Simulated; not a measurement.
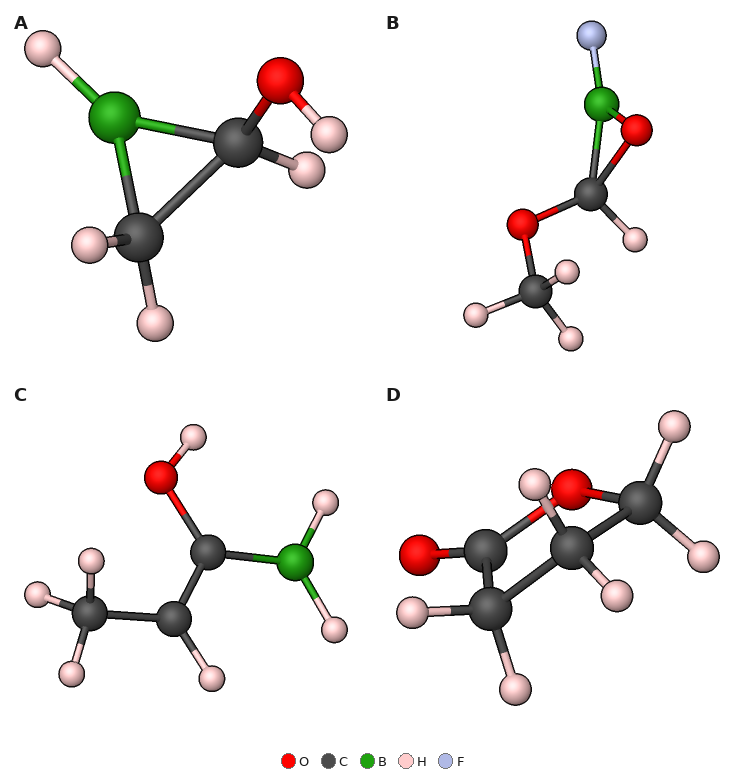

(Drawn from a calculation with the program.)

```xyz
9
charge 0, multiplicity 1
O    -0.3729    0.8643   -1.4306
C     0.1281    0.5972   -0.1549
B     1.1018   -0.5501    0.0914
C    -0.3107   -0.6307    0.6631
H    -1.2753    1.1836   -1.3353
H     0.2439    1.4725    0.4899
H     2.1008   -1.1215   -0.1861
H    -0.8995   -1.4004    0.1593
H    -0.6277   -0.4612    1.6860
```

Question: Which panel shows the molecule in this file?

Answer: A. The file holds C2H5BO, `O[C@@H]1BC1`.

Cost: 4 timed runs behind this (inputs of 9 to 12 atoms) needed 2.3 to 96 s of wall time each, on 2 to 4 threads of Arm Neoverse N1 or Arm Neoverse V1. The hosts were shared with other jobs. The program was a development build.
